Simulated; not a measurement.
BH3···OH (doublet)

```xyz
6

B     0.0143   -0.0118   -0.1026
H     0.0599   -0.2055    1.0676
H     1.0218    0.1163   -0.7100
H    -1.0344    0.0323   -0.6552
O     0.0104    0.0139    3.2676
H    -0.5863   -0.7463    3.2197
```

These are results of an electronic-structure code, UKS BHLYP-D4/6-31G*, not measurements.

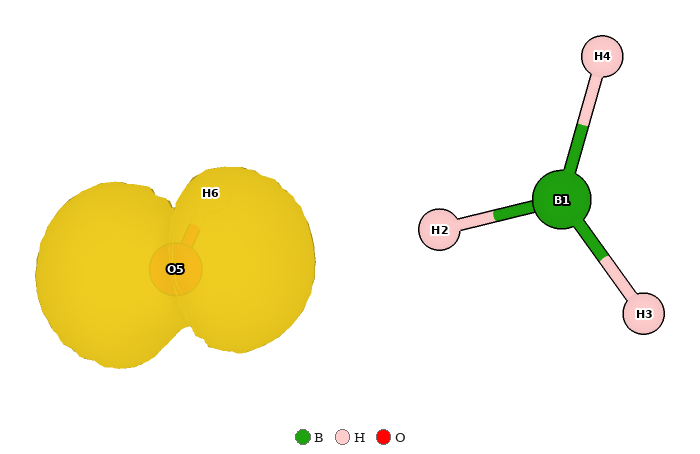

Figure 1. Isosurfaces of the spin density at +0.06 (yellow) and −0.06 e/Å³ (cyan), seen at a tilt.

**Which atoms carry the spin?**

The unpaired spin (1 electron) lies mostly on O5 (about 0.9), in electrons by Hirshfeld's partition.

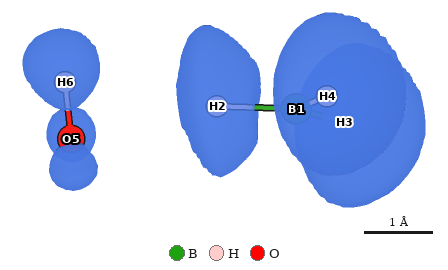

Figure 2. Isosurface of the electron localisation function at 0.9 (blue), seen from one side. Core shells and regions of very low density are left out.

**What do the ELF domains correspond to?**

The surface consists of four regions around hydrogen nuclei and two lobes on O, pointing away from the bonds (non-bonding electrons, which may merge into one lobe). Profiles from the grid: O5···H2 (2.21 Å): the ELF dips to about 0.05 between them. O–H (0.97 Å): the ELF climbs to about 1 towards the hydrogen, as it does in any bond to H: a covalent bond by its length.

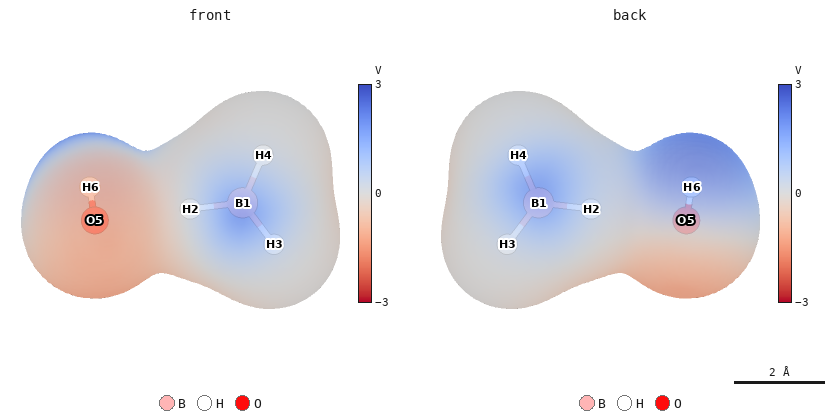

Figure 3. The electrostatic potential painted on the density surface at 0.001 e/bohr³, seen from the front and from behind; the colour scale runs from red (negative) to blue (positive).

**Which sites attract a positive test charge, and which a negative one?**

A positive charge is drawn to the negative regions and a negative charge to the positive ones. The most negative region (about −1.2 V) lies over O5, the most positive (about +2.2 V) over H6. O5 is a likely acceptor of a hydrogen bond.

Cost: the BHLYP-D4/6-31G* relaxation behind this (6 atoms in its input) took 9.5 s of wall time on one thread of Arm Neoverse V2, with a peak memory of 0.11 GiB. The command was `dft run input.yaml --threads 1 --pin off --max-ram 2048MiB --backend cpu --events-out ev --progress --plain --runs-dir out`. The host was shared, so the time is rough. The program was a development build.
